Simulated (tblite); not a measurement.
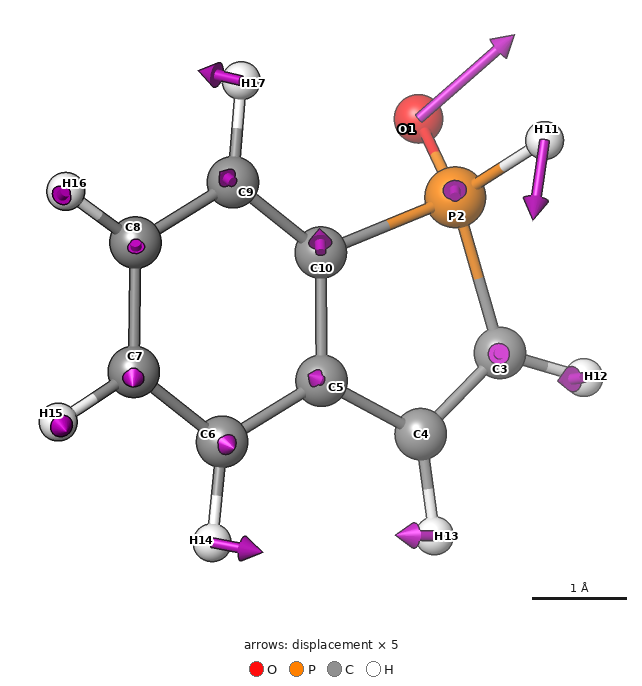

This is a relaxation of C₈H₇OP. The starting structure is drawn; purple arrows show the displacements, magnified 5 times. The two geometries are superimposed by the best rigid fit.

The picture is a ball-and-stick view, seen at a tilt.

Level of theory: GFN2-xTB geometry optimisation, gas phase in tblite. 

Q: Atoms of which element are displaced furthest, and by how much?

A: Oxygen: up to 0.28 Å, against 0.18 Å for hydrogen.

Q: What did the optimiser do to the structure, and how much energy did it gain?

A: The largest move after the best rigid fit is that of O1, 0.28 Å. Largest moves by element: O 0.28 Å, H 0.18 Å, P 0.07 Å, C 0.07 Å. Among the contacts that change: P2–C3 1.772 → 1.812 Å, C3–H12 1.115 → 1.077 Å, C4–C5 1.418 → 1.456 Å, C5–C10 1.367 → 1.404 Å. Among the angles between lasting bonds that change: O1–P2–C10 112.4° → 119.9°, C3–P2–H11 111.1° → 104.4°, C10–P2–H11 111.1° → 104.5°. Over 50 geometry steps the energy falls by 0.317 eV.

Timing: the GFN2-xTB geometry optimisation behind this (17 atoms in its input) took 0.63 s of wall time on one thread of Arm Neoverse N1, with a peak memory of 0.18 GiB. The host was shared with other jobs.
